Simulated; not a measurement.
# 80SiO₂–10CaO–10Al₂O₃ (mol %) glass: pair distribution functions

An 80SiO₂–10CaO–10Al₂O₃ (mol %) glass at 2.60 g/cm³. 62 atoms were melted at 4000 K with the pair potential of Pedone and co-workers (2006) and cooled to 300 K at 60 K/ps. After that cell and atoms were relaxed with LDA, which took the density from 2.38 to 2.60 g/cm³. g(r) compares the number of pairs at each distance with that of a uniform spread of atoms; distances are smeared by 0.07 Å. Other pairs aren't drawn.

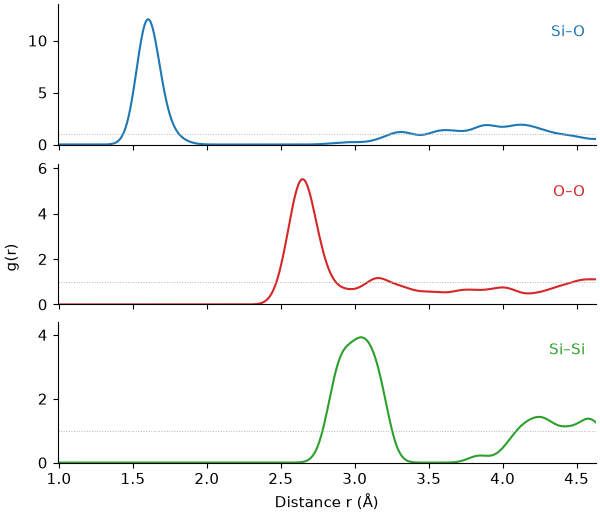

The Si–O bonds average 1.62 Å, with a spread of 0.05 Å, and no Si–O pair lies between 1.84 and 2.85 Å, so neighbours can be counted without a choice of cutoff: every Si atom has four. The first O–O peak is at 2.65 Å, 1.63 times the bond length; in a regular tetrahedron the edge is 1.63 times the distance from the centre to a corner. Beyond 4.6 Å, half the width of the box, the cell's own copies would show.

Values given without a source come from calculations.

Measured cost: 90 s on 8 threads of Intel Xeon at 2.70GHz, shared host (cell relaxation, LDA, CaAl2Si8O20, 62 atoms, k-mesh 1×1×1, cutoff 420 eV).
